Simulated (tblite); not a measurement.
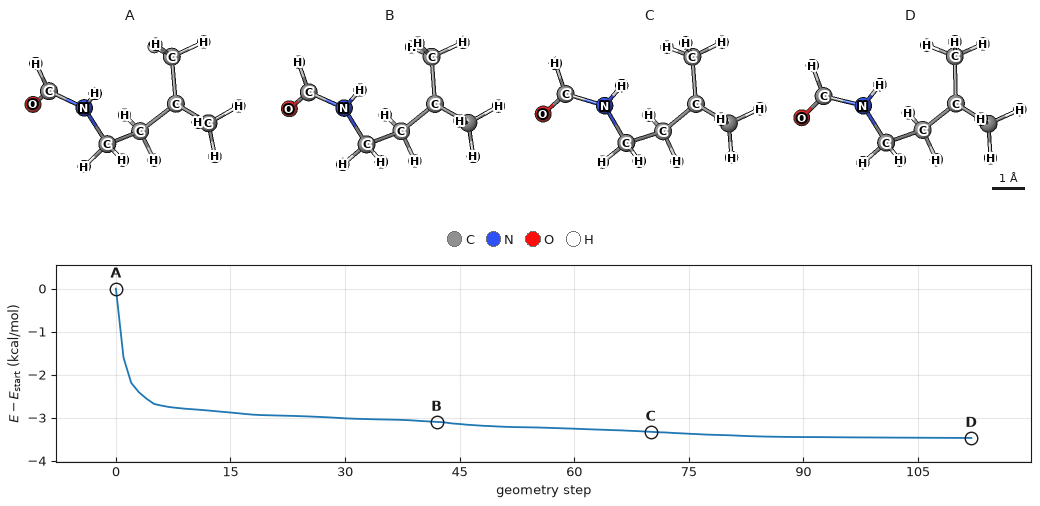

Frames of a relaxation of C$_{6}$H$_{12}$NO (multiplicity 2), marked on the history of the run. The picture is a ball-and-stick view, seen face on.

The calculation used tblite 0.8.0, GFN2-xTB geometry optimisation, gas phase. 

What happens along the run?

Over 112 geometry steps the energy falls by 3.47 kcal/mol. The largest move after the best rigid fit is that of the O atom, 0.66 Å. Largest moves by element: O 0.66 Å, H 0.63 Å, C 0.23 Å, N 0.19 Å. Near-neighbour distances that change, for instance: C–N 1.376 → 1.345 Å, C–C 1.523 → 1.553 Å, C–C 1.509 → 1.481 Å, C–O 1.231 → 1.206 Å. Among the angles between lasting bonds that change: H–C–H 104.7° → 108.5°, N–C–H 106.5° → 109.4°, C–C–H 110.6° → 107.7°. Among other motions, groups turn about C–C by about 30°, C–N by about 25°. From step 0 to 42: an H atom moves most (0.27 Å), energy −3.09 kcal/mol. From step 42 to 70: the O atom moves most (0.32 Å), energy −0.23 kcal/mol. From step 70 to 112: an H atom moves most (0.29 Å), energy −0.14 kcal/mol.

```
step  E − E(0), kcal/mol
   0                0.00
   1               -1.60
   2               -2.19
   3               -2.40
   4               -2.55
   5               -2.68
   6               -2.72
   7               -2.75
   8               -2.77
   9               -2.79
  10               -2.80
  15               -2.88
  21               -2.95
  26               -2.97
  31               -3.02
  37               -3.05
  42               -3.09
  48               -3.18
  53               -3.22
  58               -3.24
  64               -3.28
  69               -3.32
  74               -3.36
  80               -3.40
  85               -3.44
  91               -3.45
  96               -3.45
 101               -3.46
 107               -3.46
 112               -3.47
```

The GFN2-xTB geometry optimisation behind this (20 atoms in its input) took 0.73 s of wall time on one thread of Arm Neoverse V1, with a peak memory of 0.18 GiB. The host was shared with other jobs.
